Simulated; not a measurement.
# Zr₂CO₂ and Hf₂CO₂ side by side

Zr₂CO₂ and Hf₂CO₂ in single layers of one structure, both from a PBE calculation with spin–orbit coupling by the program. They differ in one element alone, Zr and Hf, which stand in one column of the periodic table. Each panel has its zero at its own valence-band top.

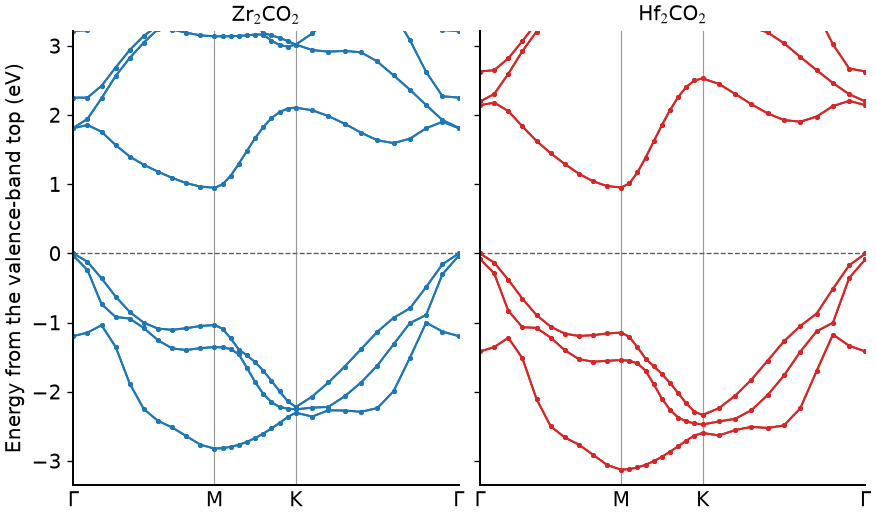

| compound | a (Å) | gap on the path (eV) | kind | valence top | conduction bottom |
| --- | --- | --- | --- | --- | --- |
| Zr₂CO₂ | 3.31 | 0.95 | indirect | Γ | M |
| Hf₂CO₂ | 3.27 | 0.95 | indirect | Γ | M |

The gap doesn't follow the column: Zr₂CO₂ has 0.95 eV and Hf₂CO₂ has 0.95 eV. Both gaps are indirect on this path. Spin–orbit coupling is included.

Wall times of the underlying runs (SCF and bands, PBE, spin-orbit, 5 atoms, k-mesh 9×9×1, cutoff 420 eV), on shared hosts:

| formula | hardware | wall time |
| --- | --- | --- |
| Zr2CO2 | 1 × NVIDIA H100 80GB HBM3 (shared by up to 6 runs) with 3 threads of AMD EPYC 7R13 (Zen 3) | 14 s |
| Hf2CO2 | 1 × NVIDIA H100 80GB HBM3 (shared by up to 6 runs) with 2 threads of AMD EPYC 7R13 (Zen 3) | 10 s |
